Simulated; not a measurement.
**C2H6BF: molecular dynamics**

The plan is to follow the molecule's vibrations and see whether its bonds hold. The start is relaxed first. Runs: 150 steps of 0.5 fs at constant energy, with velocities drawn for 700 K; 150 steps of 1 fs under a Langevin thermostat at 1500 K. SMILES of the start: CB(C)F.

Program: an electronic-structure code. Level of theory: RKS PBE-D4/def2-SVP. These are calculated values, not measurements.

## Step 1: The system as given

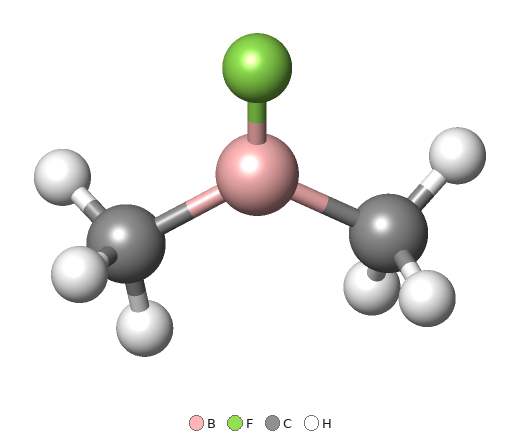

Start, viewed from a chosen angle; boron pink, fluorine green, carbon grey, hydrogen white.

Coordinates:

```xyz
10

B     0.0000    0.0000    0.0000
F     0.0000    0.0000    1.3200
C     1.3856    0.0000   -0.8000
H     1.7152   -1.0462   -0.9702
H     1.2491    0.5080   -1.7774
H     2.1552    0.5381   -0.2082
C    -1.3856    0.0000   -0.8000
H    -1.9458   -0.9305   -0.5708
H    -1.9898    0.8797   -0.4946
H    -1.1839    0.0508   -1.8903
```

## Step 2: Relaxing the start

Contents of input.yaml:

```yaml
crystal:
  periodic: [false, false, false]
  atoms:
    - { symbol: B, position_ang: [0.0, 0.0, 0.0] }
    - { symbol: F, position_ang: [0.0, 0.0, 1.32] }
    - { symbol: C, position_ang: [1.3856, 0.0, -0.8] }
    - { symbol: H, position_ang: [1.7152, -1.0462, -0.9702] }
    - { symbol: H, position_ang: [1.2491, 0.508, -1.7774] }
    - { symbol: H, position_ang: [2.1552, 0.5381, -0.2082] }
    - { symbol: C, position_ang: [-1.3856, 0.0, -0.8] }
    - { symbol: H, position_ang: [-1.9458, -0.9305, -0.5708] }
    - { symbol: H, position_ang: [-1.9898, 0.8797, -0.4946] }
    - { symbol: H, position_ang: [-1.1839, 0.0508, -1.8903] }
basis:
  gaussian: { orbitals: def2-SVP }
hamiltonian:
  xc: pbe
  dispersion: d4
relax:
  f_tol: 0.02
  max_steps: 40
```

The run is started by

```sh
$ dft run input.yaml --threads 1 --pin off --max-ram 2048MiB --backend cpu --events-out ev --progress --plain --runs-dir out
```

Log (excerpt; [...] marks lines left out):

```text
Warning: RAYON_NUM_THREADS=1 ignored (pool sized by the plan → 1); use --threads N
[...]
Functional definition: PBE
[...]
966 factors; their error is unknown
[...]
mean field -5555.96083524 eV, -204.1777947295 hartree, gradient 3.4e-5 eV, S^2 0.000000; 0 other end points of the search recorded, 0 dependent functions left out
[...]
reference -5555.96086741 eV, -204.1777959118 hartree; 16, 16 occupied and 70, 70 virtual orbitals, 966 factors
relax step   1: F+E_penalty+E_count = -5556.09409485 eV  Δ(F+E_penalty+E_count) = +0.000e0 eV  max|allowed force component| = 1.844e0 eV/Å  Δτ_max = 0.0000 Å  (26 SCF iters, accepted)
[...]
relax step   4: F+E_penalty+E_count = -5556.18273215 eV  Δ(F+E_penalty+E_count) = -1.660e-3 eV  max|allowed force component| = 2.289e-1 eV/Å  Δτ_max = 0.0375 Å  (27 SCF iters, accepted)
[...]
relax step   7: F+E_penalty+E_count = -5556.18834363 eV  Δ(F+E_penalty+E_count) = -3.442e-3 eV  max|allowed force component| = 1.938e-2 eV/Å  Δτ_max = 0.0640 Å  (27 SCF iters, accepted)
[...]
relax step  10: F+E_penalty+E_count = -5556.18955778 eV  Δ(F+E_penalty+E_count) = -4.337e-4 eV  max|allowed force component| = 7.364e-2 eV/Å  Δτ_max = 0.0487 Å  (27 SCF iters, accepted)
[...]
relax step  11: F+E_penalty+E_count = -5556.18954155 eV  Δ(F+E_penalty+E_count) = +1.623e-5 eV  max|allowed force component| = 1.041e-1 eV/Å  Δτ_max = 0.0285 Å  (27 SCF iters, rejected (line search))
[...]
relax step  12: F+E_penalty+E_count = -5556.19003085 eV  Δ(F+E_penalty+E_count) = -4.731e-4 eV  max|allowed force component| = 3.264e-2 eV/Å  Δτ_max = 0.0140 Å  (28 SCF iters, accepted)
[...]
966 factors; their error is unknown
[...]
```

## Step 3: The log goes on: start relaxed

The log, continued (excerpt; [...] marks lines left out):

```text
mean field -5556.05786230 eV, -204.1813604084 hartree, gradient 1.5e-5 eV, S^2 0.000000; 0 other end points of the search recorded, 0 dependent functions left out
[...]
reference -5556.05789460 eV, -204.1813615953 hartree; 16, 16 occupied and 70, 70 virtual orbitals, 966 factors
relax step  13: F+E_penalty+E_count = -5556.19051618 eV  Δ(F+E_penalty+E_count) = -4.853e-4 eV  max|allowed force component| = 1.284e-2 eV/Å  Δτ_max = 0.0375 Å  (27 SCF iters, accepted)
[...]
relax step  15: F+E_penalty+E_count = -5556.19113158 eV  Δ(F+E_penalty+E_count) = -1.615e-4 eV  max|allowed force component| = 6.735e-2 eV/Å  Δτ_max = 0.0410 Å  (27 SCF iters, accepted)
[...]
relax step  17: F+E_penalty+E_count = -5556.19160051 eV  Δ(F+E_penalty+E_count) = -2.582e-4 eV  max|allowed force component| = 2.596e-2 eV/Å  Δτ_max = 0.0319 Å  (27 SCF iters, accepted)
[...]
Atom 0 at     0.003145    -0.066152    -0.058455 Å, force    -0.000591    -0.016431     0.002620 eV/Å
Atom 1 at     0.000379    -0.226106     1.281757 Å, force     0.001491     0.006042    -0.019099 eV/Å
Atom 2 at     1.393694     0.106116    -0.774457 Å, force    -0.007393    -0.005698     0.003296 eV/Å
Atom 3 at     1.689045    -0.892116    -1.174088 Å, force    -0.001286     0.012882     0.007015 eV/Å
Atom 4 at     1.341623     0.778665    -1.654727 Å, force     0.003379    -0.003178     0.004125 eV/Å
Atom 5 at     2.203599     0.438480    -0.095362 Å, force    -0.006470    -0.000973    -0.006802 eV/Å
Atom 6 at    -1.389109    -0.068166    -0.792636 Å, force     0.012042     0.010429     0.006861 eV/Å
Atom 7 at    -2.160741    -0.657054    -0.257616 Å, force     0.001314     0.003870    -0.003317 eV/Å
Atom 8 at    -1.752799     0.985578    -0.817400 Å, force    -0.001108    -0.009200    -0.000458 eV/Å
Atom 9 at    -1.328837    -0.399346    -1.848516 Å, force    -0.001378     0.002259     0.005758 eV/Å
Dipole moment:    -0.002868     0.032872    -0.264619 e Å
```

Run time: 25 s. Hardware: 1 thread of Intel Xeon 6975P-C (Granite Rapids), shared host; peak memory 0.14 GiB.

The steps of the relaxation:

```
step  energy from step 1 (eV)  largest force component (eV/Å)
   1                   0.0000                          1.8444
   2                  -0.0709                          0.8638
   3                  -0.0870                          0.2855
   4                  -0.0886                          0.2289
   5                  -0.0908                          0.2361
  6x                  -0.0810                          0.4298
   7                  -0.0942                          0.0194
  8x                  -0.0936                          0.1681
   9                  -0.0950                          0.0330
  10                  -0.0955                          0.0736
 11x                  -0.0954                          0.1041
  12                  -0.0959                          0.0326
  13                  -0.0964                          0.0128
  14                  -0.0969                          0.0404
  15                  -0.0970                          0.0673
  16                  -0.0972                          0.0387
  17                  -0.0975                          0.0260
 18x                  -0.0948                          0.2576
 19x                  -0.0956                          0.2149
  20                  -0.0976                          0.0106
  21                  -0.0978                          0.0191
```

Step 1 is the start. 5 steps were tried and not accepted (marked x).

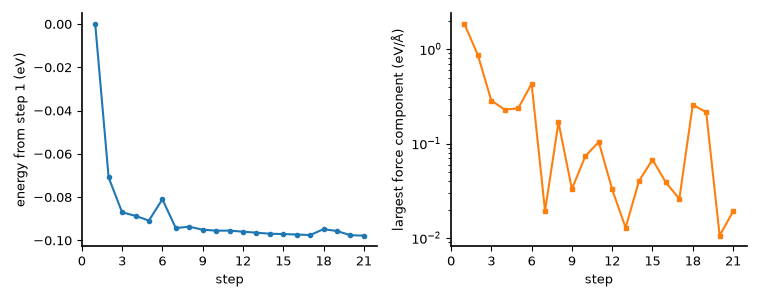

Energy and largest force along the relaxation.

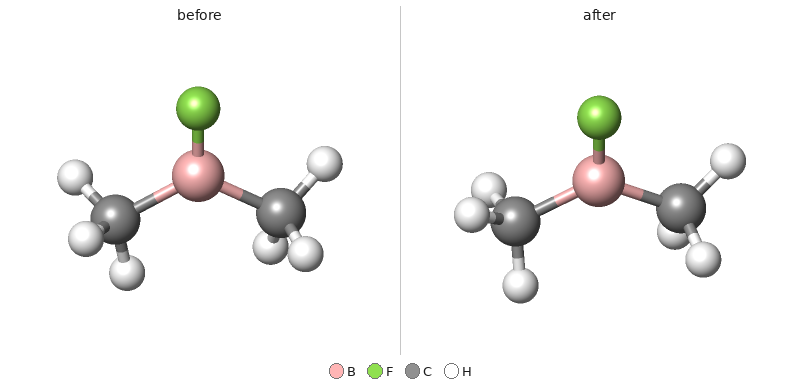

The structure before (left) and after (right), drawn at the same scale.

After: Bond lengths: B1–F2 1.350 Å, B1–C3 1.574 Å, C3–H4 1.115 Å, C3–H5 1.109 Å, C3–H6 1.108 Å, B1–C7 1.574 Å, C7–H8 1.108 Å, C7–H9 1.115 Å, C7–H10 1.108 Å. Angles (14 of 15 angles, heavy atoms first): F2–B1–C3 117.8°, F2–B1–C7 117.5°, C3–B1–C7 124.7°, B1–C3–H4 107.4°, B1–C3–H5 112.7°, B1–C3–H6 113.6°, B1–C7–H8 113.0°, B1–C7–H9 107.3°, B1–C7–H10 113.4°, H4–C3–H5 105.7°, H4–C3–H6 107.1°, H5–C3–H6 109.8°, H8–C7–H9 106.6°, H8–C7–H10 109.8°.

## Step 4: Run 1

150 steps of 0.5 fs at constant energy, with velocities drawn for 700 K, from the relaxed start.

Contents of input.yaml:

```yaml
crystal:
  periodic: [false, false, false]
  atoms:
    - { symbol: B, position_ang: [0.003145, -0.066152, -0.058455] }
    - { symbol: F, position_ang: [0.000379, -0.226106, 1.281757] }
    - { symbol: C, position_ang: [1.393694, 0.106116, -0.774457] }
    - { symbol: H, position_ang: [1.689045, -0.892116, -1.174088] }
    - { symbol: H, position_ang: [1.341623, 0.778665, -1.654727] }
    - { symbol: H, position_ang: [2.203599, 0.43848, -0.095362] }
    - { symbol: C, position_ang: [-1.389109, -0.068166, -0.792636] }
    - { symbol: H, position_ang: [-2.160741, -0.657054, -0.257616] }
    - { symbol: H, position_ang: [-1.752799, 0.985578, -0.8174] }
    - { symbol: H, position_ang: [-1.328837, -0.399346, -1.848516] }
basis:
  gaussian: { orbitals: def2-SVP }
hamiltonian:
  xc: pbe
  dispersion: d4
md:
  timestep: 0.5
  n_steps: 150
  ensemble: nve
  temperature: 700.0
  initial_velocities: maxwell_boltzmann
  seed: 238430
```

The run is started by

```sh
$ dft run input.yaml --threads 1 --pin off --max-ram 2048MiB --backend cpu --events-out ev --progress --plain --runs-dir out
```

Log (excerpt; [...] marks lines left out):

```text
Warning: RAYON_NUM_THREADS=1 ignored (pool sized by the plan → 1); use --threads N
[...]
[... 1 set-up line as earlier in the session ...]
[...]
966 factors; their error is unknown
[...]
mean field -5556.05909543 eV, -204.1814057250 hartree, gradient 1.2e-5 eV, S^2 0.000000; 0 other end points of the search recorded, 0 dependent functions left out
[...]
reference -5556.05912793 eV, -204.1814069194 hartree; 16, 16 occupied and 70, 70 virtual orbitals, 966 factors
md step     0: t =     0.00 fs  T =   700.0 K  F+E_penalty+E_count = -5556.19185382 eV  E_kin = 0.723856 eV  conserved = -5555.46799782 eV  (26 SCF iters)
[...]
md step    18: t =     9.00 fs  T =   304.8 K  F+E_penalty+E_count = -5555.78032544 eV  E_kin = 0.315230 eV  conserved = -5555.46509523 eV  (27 SCF iters, 3 dispersion substeps)
[...]
md step    36: t =    18.00 fs  T =   413.1 K  F+E_penalty+E_count = -5555.89290893 eV  E_kin = 0.427188 eV  conserved = -5555.46572082 eV  (28 SCF iters, 3 dispersion substeps)
[...]
md step    54: t =    27.00 fs  T =   492.6 K  F+E_penalty+E_count = -5555.97687455 eV  E_kin = 0.509389 eV  conserved = -5555.46748575 eV  (28 SCF iters, 3 dispersion substeps)
[...]
md step    72: t =    36.00 fs  T =   409.9 K  F+E_penalty+E_count = -5555.88846191 eV  E_kin = 0.423849 eV  conserved = -5555.46461323 eV  (27 SCF iters, 3 dispersion substeps)
md step    73: t =    36.50 fs  T =   428.5 K  F+E_penalty+E_count = -5555.90766566 eV  E_kin = 0.443119 eV  conserved = -5555.46454707 eV  (28 SCF iters, 3 dispersion substeps)
md step    74: t =    37.00 fs  T =   470.4 K  F+E_penalty+E_count = -5555.95183784 eV  E_kin = 0.486452 eV  conserved = -5555.46538535 eV  (28 SCF iters, 3 dispersion substeps)
```

## Step 5: The log goes on: dynamics from the start

The log, continued (excerpt; [...] marks lines left out):

```text
md step    75: t =    37.50 fs  T =   523.8 K  F+E_penalty+E_count = -5556.00825445 eV  E_kin = 0.541613 eV  conserved = -5555.46664139 eV  (28 SCF iters, 3 dispersion substeps)
[...]
md step    94: t =    47.00 fs  T =   377.8 K  F+E_penalty+E_count = -5555.85544995 eV  E_kin = 0.390645 eV  conserved = -5555.46480533 eV  (28 SCF iters, 3 dispersion substeps)
[...]
md step   113: t =    56.50 fs  T =   463.4 K  F+E_penalty+E_count = -5555.94628232 eV  E_kin = 0.479188 eV  conserved = -5555.46709469 eV  (28 SCF iters, 3 dispersion substeps)
[...]
md step   132: t =    66.00 fs  T =   385.2 K  F+E_penalty+E_count = -5555.86426656 eV  E_kin = 0.398341 eV  conserved = -5555.46592599 eV  (28 SCF iters, 3 dispersion substeps)
[...]
Atom 0 at    -0.003326    -0.034468    -0.044195 Å, force    -1.225844    -0.043316    -0.067122 eV/Å
Atom 1 at     0.024722    -0.106595     1.316553 Å, force    -0.110641     0.019493    -0.609915 eV/Å
Atom 2 at     1.342419     0.123789    -0.778899 Å, force     1.161477    -0.113522    -1.769441 eV/Å
Atom 3 at     1.552653     0.918183    -1.645908 Å, force    -0.573859    -1.365410     1.810218 eV/Å
Atom 4 at     2.103205     0.122762     0.021832 Å, force     0.556843     0.324649    -0.274042 eV/Å
Atom 5 at     1.440813    -0.903937    -1.301170 Å, force     0.040578     0.977475     0.397337 eV/Å
Atom 6 at    -1.379084    -0.226812    -0.835575 Å, force     0.545794    -0.048070     0.677769 eV/Å
Atom 7 at    -2.225924    -0.466358    -0.147617 Å, force     0.032533     0.311409    -0.426112 eV/Å
Atom 8 at    -1.504434     0.709544    -1.428901 Å, force    -0.405362    -0.112299     0.161982 eV/Å
Atom 9 at    -1.272314    -1.038490    -1.590109 Å, force    -0.021521     0.049591     0.099325 eV/Å
Dipole moment:     0.041517    -0.010508    -0.288863 e Å
```

Run time: 2.8 min. Hardware: 1 thread of Intel Xeon 6975P-C (Granite Rapids), shared host; peak memory 0.12 GiB.

## Step 6: What the atoms did

One step in 11; energies are changes from step 0:

| time (fs) | T (K) | potential energy change (meV/atom) | total energy change (meV/atom) |
| --- | --- | --- | --- |
| 0.0 | 700 | 0.0 | 0.00 |
| 5.5 | 480 | 22.8 | 0.11 |
| 11.0 | 454 | 25.5 | 0.08 |
| 16.5 | 497 | 21.1 | 0.05 |
| 22.0 | 515 | 19.2 | 0.12 |
| 27.5 | 493 | 21.5 | 0.03 |
| 33.0 | 384 | 32.8 | 0.15 |
| 38.5 | 596 | 10.7 | 0.01 |
| 44.0 | 485 | 22.4 | 0.15 |
| 49.5 | 467 | 24.2 | 0.04 |
| 55.0 | 418 | 29.4 | 0.18 |
| 60.5 | 485 | 22.3 | 0.09 |
| 66.0 | 385 | 32.8 | 0.21 |
| 71.5 | 372 | 34.0 | 0.10 |
| 75.0 | 379 | 33.4 | 0.23 |

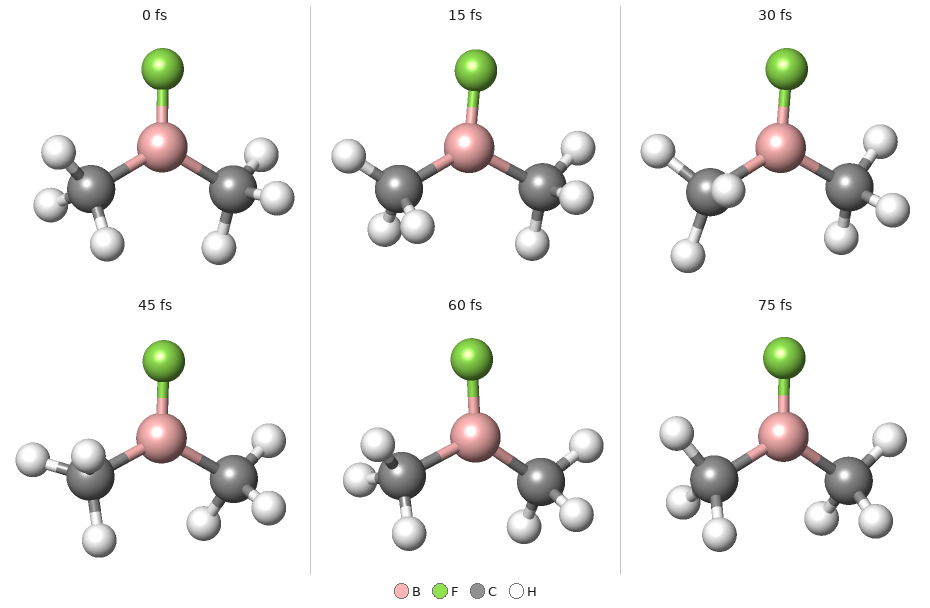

The system at six times, viewed from a chosen angle. Sticks join atoms within a bonding distance in each frame.

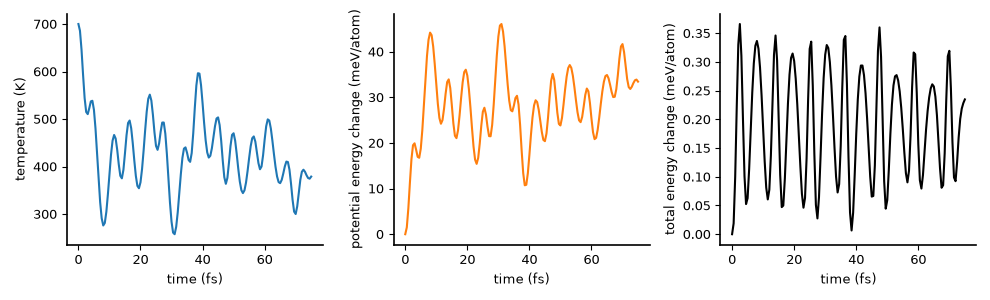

Traces against time; each panel has its own scale.

## Step 7: Snapshots as a file

Positions (Å) and forces (eV/Å):

```xyz
10
time_fs=9.5 T=342 dE=0.3729
B     0.007   -0.100   -0.060    1.005    0.359   -0.419
F    -0.030   -0.200    1.256    0.071   -0.241    1.315
C     1.445    0.145   -0.751   -0.633   -2.476   -1.564
H     1.443   -0.828   -1.475    0.158    1.722    1.052
H     1.379    0.985   -1.481    0.298   -0.059    0.179
H     2.439    0.062   -0.216   -0.977    0.431   -0.038
C    -1.391   -0.116   -0.757   -0.550    0.446   -0.525
H    -2.263   -0.542   -0.201    0.528    0.021   -0.002
H    -1.611    0.976   -0.851   -0.096    0.121    0.156
H    -1.455   -0.425   -1.813    0.194   -0.324   -0.154
10
time_fs=19.0 T=359 dE=0.3554
B     0.062   -0.106   -0.079   -1.761   -0.101    0.588
F    -0.055   -0.183    1.276    0.686    0.040   -0.252
C     1.427    0.119   -0.782    1.124   -1.057   -1.386
H     1.371   -0.528   -1.800    0.550    1.124    1.998
H     1.571    1.168   -1.139   -0.321   -0.087    0.023
H     2.365   -0.076   -0.138   -1.077   -0.173   -0.842
C    -1.400   -0.127   -0.769    0.880   -0.083    1.037
H    -2.173   -0.519   -0.046    0.442    0.128   -0.550
H    -1.549    0.975   -0.822   -0.369    0.059   -0.409
H    -1.462   -0.602   -1.760   -0.153    0.150   -0.205
10
time_fs=28.0 T=469 dE=0.2393
B     0.026   -0.110   -0.073    0.307    0.077   -0.437
F    -0.052   -0.166    1.291    0.720    0.072   -0.657
C     1.411    0.102   -0.832    0.498   -0.834    1.471
H     1.604   -0.211   -1.888   -0.535    0.066    0.399
H     1.568    1.194   -0.750    0.256    0.304   -0.073
H     2.192   -0.381   -0.162   -0.195    0.466   -0.587
C    -1.351   -0.124   -0.762   -1.548   -0.194    0.102
H    -2.071   -0.547   -0.009   -0.020    0.274   -0.451
H    -1.696    0.912   -1.007    0.141   -0.042    0.271
H    -1.505   -0.658   -1.719    0.378   -0.188   -0.038
10
time_fs=37.5 T=524 dE=0.1836
B     0.001   -0.104   -0.084    0.607    0.323    0.344
F    -0.019   -0.146    1.279    0.400   -0.070   -0.415
C     1.404    0.084   -0.801   -0.608    0.259    2.702
H     1.500    0.095   -1.845   -0.156   -0.145   -2.194
H     1.667    1.102   -0.442    0.273    0.172    0.006
H     2.161   -0.576   -0.359    0.333   -0.227    0.153
C    -1.375   -0.131   -0.768   -0.951   -0.415   -0.615
H    -2.156   -0.526   -0.090   -0.038   -0.135    0.032
H    -1.767    0.860   -1.092    0.327   -0.002   -0.094
H    -1.315   -0.783   -1.674   -0.186    0.239    0.081
10
time_fs=47.0 T=378 dE=0.3364
B     0.002   -0.081   -0.072   -1.034   -0.308    0.115
F     0.031   -0.129    1.254   -0.311   -0.101    1.138
C     1.400    0.082   -0.727    0.110    0.899    2.126
H     1.220    0.291   -1.720    0.106    0.603   -3.153
H     1.917    0.960   -0.244   -0.326   -0.239   -0.249
H     2.117   -0.721   -0.609    0.287   -0.899    0.072
C    -1.451   -0.164   -0.801    2.231    0.152   -0.285
H    -2.268   -0.548   -0.192   -0.373   -0.013    0.296
H    -1.648    0.850   -1.218   -0.265   -0.136    0.027
H    -1.245   -0.828   -1.671   -0.426    0.041   -0.087
10
time_fs=56.0 T=460 dE=0.2496
B    -0.052   -0.075   -0.057    1.139   -0.041   -0.448
F     0.066   -0.116    1.272   -0.996   -0.103    0.783
C     1.402    0.104   -0.700   -0.570    1.078   -1.213
H     1.270    0.488   -1.755    0.302   -0.003    0.489
H     2.097    0.818   -0.130   -0.679   -1.007   -0.473
H     1.842   -0.899   -0.870    0.283   -0.066    0.348
C    -1.433   -0.198   -0.833    0.280    0.292   -0.575
H    -2.327   -0.469   -0.270   -0.325   -0.127    0.604
H    -1.665    0.781   -1.320    0.143    0.117    0.255
H    -1.436   -0.856   -1.734    0.425   -0.141    0.229
10
time_fs=65.5 T=372 dE=0.3417
B    -0.041   -0.070   -0.064    0.337    0.439    0.519
F     0.062   -0.108    1.317   -0.765   -0.160   -1.214
C     1.355    0.134   -0.749    1.667    0.127   -0.673
H     1.530    0.764   -1.739   -0.560   -1.256    1.689
H     2.180    0.387    0.014   -0.932    0.047   -0.789
H     1.600   -0.965   -0.960   -0.043    0.687   -0.317
C    -1.413   -0.224   -0.868    0.291    0.377    0.904
H    -2.265   -0.388   -0.186   -0.158   -0.313    0.025
H    -1.606    0.787   -1.302    0.113   -0.187   -0.261
H    -1.397   -0.986   -1.679    0.052    0.239    0.117
10
time_fs=75.0 T=379 dE=0.3344
B    -0.003   -0.035   -0.044   -1.226   -0.043   -0.067
F     0.025   -0.107    1.317   -0.111    0.019   -0.610
C     1.342    0.124   -0.779    1.161   -0.114   -1.769
H     1.553    0.918   -1.646   -0.574   -1.365    1.810
H     2.103    0.123    0.022    0.557    0.325   -0.274
H     1.441   -0.904   -1.301    0.041    0.978    0.397
C    -1.379   -0.227   -0.836    0.546   -0.048    0.678
H    -2.226   -0.466   -0.148    0.033    0.311   -0.426
H    -1.504    0.710   -1.429   -0.405   -0.112    0.162
H    -1.272   -1.038   -1.590   -0.021    0.050    0.099
```

Reading of run 1. The temperature starts at 700 K and averages 424 K in the second half, where it ranges from 300 to 596 K. About half is expected from a start at a minimum: kinetic energy passes into potential energy until both shares match. The total energy strays from its start by at most 0.37 meV/atom, 0.8 % of the mean kinetic energy, so a step of 0.5 fs is short enough over this time. The bonds all hold.

## Step 8: Run 2

150 steps of 1 fs under a Langevin thermostat at 1500 K, from the relaxed start.

Changes to input.yaml since step 4:

```diff
@@ -19,7 +19,8 @@
 md:
-  timestep: 0.5
+  timestep: 1.0
   n_steps: 150
-  ensemble: nve
-  temperature: 700.0
+  ensemble: nvt_langevin
+  temperature: 1500.0
   initial_velocities: maxwell_boltzmann
-  seed: 238430
+  seed: 841947
+  friction: 0.01
```

The run is started by

```sh
$ dft run input.yaml --threads 1 --pin off --max-ram 2048MiB --backend cpu --events-out ev --progress --plain --runs-dir out
```

Log (excerpt; [...] marks lines left out):

```text
Warning: RAYON_NUM_THREADS=1 ignored (pool sized by the plan → 1); use --threads N
[...]
[... 1 set-up line as earlier in the session ...]
[...]
966 factors; their error is unknown
[...]
mean field -5556.05909543 eV, -204.1814057250 hartree, gradient 1.2e-5 eV, S^2 0.000000; 0 other end points of the search recorded, 0 dependent functions left out
[...]
reference -5556.05912793 eV, -204.1814069194 hartree; 16, 16 occupied and 70, 70 virtual orbitals, 966 factors
md step     0: t =     0.00 fs  T =  1350.0 K  F+E_penalty+E_count = -5556.19185382 eV  E_kin = 1.745010 eV  (26 SCF iters)
[...]
md step    18: t =    18.00 fs  T =   628.6 K  F+E_penalty+E_count = -5555.09581509 eV  E_kin = 0.812554 eV  (27 SCF iters, 5 dispersion substeps)
[...]
md step    36: t =    36.00 fs  T =  1214.9 K  F+E_penalty+E_count = -5555.19535232 eV  E_kin = 1.570396 eV  (27 SCF iters, 5 dispersion substeps)
[...]
md step    54: t =    54.00 fs  T =  1519.2 K  F+E_penalty+E_count = -5555.42671597 eV  E_kin = 1.963668 eV  (28 SCF iters, 5 dispersion substeps)
[...]
md step    72: t =    72.00 fs  T =   934.7 K  F+E_penalty+E_count = -5554.56897563 eV  E_kin = 1.208198 eV  (30 SCF iters, 5 dispersion substeps)
md step    73: t =    73.00 fs  T =   839.2 K  F+E_penalty+E_count = -5554.40691946 eV  E_kin = 1.084704 eV  (30 SCF iters, 5 dispersion substeps)
md step    74: t =    74.00 fs  T =   915.0 K  F+E_penalty+E_count = -5554.48440408 eV  E_kin = 1.182757 eV  (31 SCF iters, 5 dispersion substeps)
```

(Continued in part 2 of 2.)
